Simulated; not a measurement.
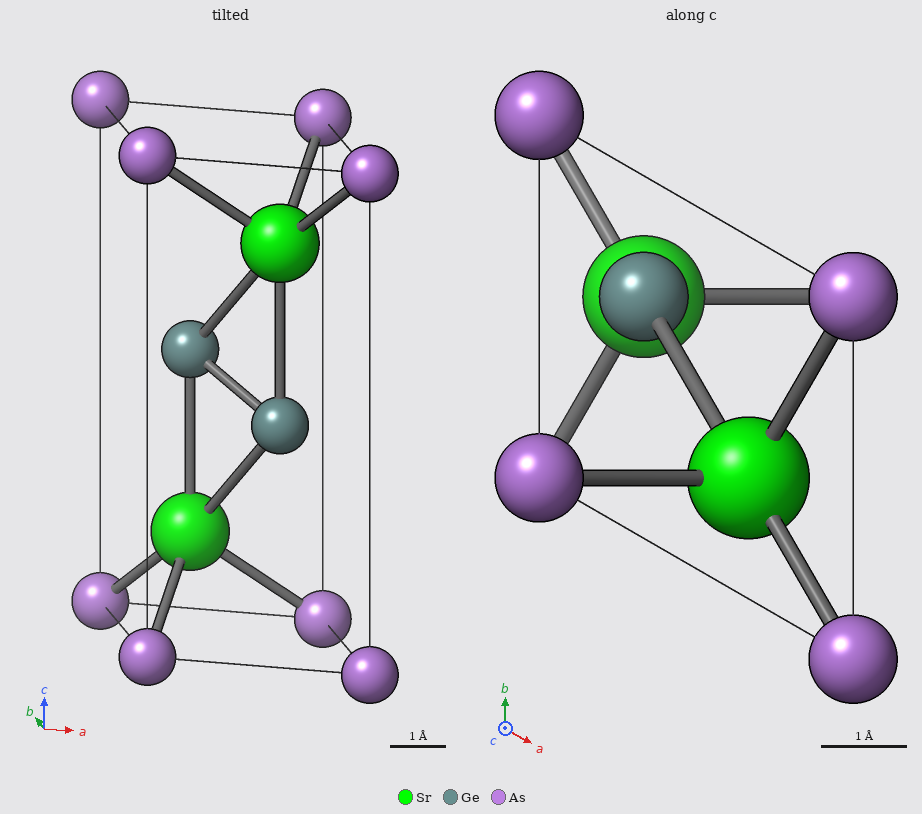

A ball-and-stick rendering, viewed slightly off an axis and along the c axis. Lines trace the edges of the conventional unit cell.

Sr$_{2}$Ge$_{2}$As, space group P-3m1 (No. 164), a = 4.281 Å, b = 4.281 Å, c = 9.441 Å, α = 90.00°, β = 90.00°, γ = 120.00°. The model was built from a structure type filled with these elements by a generator (whether the compound takes this form wasn't checked). Earlier steps of the study, as a rule a relaxation of our own, may have changed the cell and positions, so they can lie some per cent off the listed ones. It went into a calculation with the program.

This one geometry was computed with an electronic-structure code (DFT, plane waves, PAW) at three levels of theory: PBE, r2SCAN and LDA.

**Which level gives the highest pressure at this volume, and what does that say about its equilibrium volume?**

Highest: PBE (0.0 GPa), which points to the largest equilibrium volume. Lowest, with the smallest volume: LDA (-3.3 GPa). Levels within 0.5 GPa of each other can't be told apart.

**How does the band gap change with the level of theory?**

All levels give a metal, though semilocal functionals underestimate gaps and can close a small one.

**Collect the results in a table.**

| level | cutoff (eV) | k-mesh of the run's cell | gap (eV) | pressure (GPa) |
| --- | --- | --- | --- | --- |
| PBE | 420 | 12×12×4 | metal | 0.0 |
| r2SCAN | 500 | 12×12×4 | metal | -0.8 |
| LDA | 420 | 12×12×4 | metal | -3.3 |

Gaps are taken on the k-mesh, the band path or extra points of each run.

Wall-clock times with 5 atoms in the input: LDA single point, 64 s; PBE single point, 69 s; r2SCAN single point, 97 s. They ran on one thread of Intel Xeon 6975P-C (Granite Rapids). Launch command: `dft run input.yaml --threads 1 --pin off --max-ram 3072MiB --backend cpu --events-out ev --progress --plain --runs-dir out`. The times give a sense of scale, and aren't a controlled comparison. The hosts were shared, and the program was a development build.
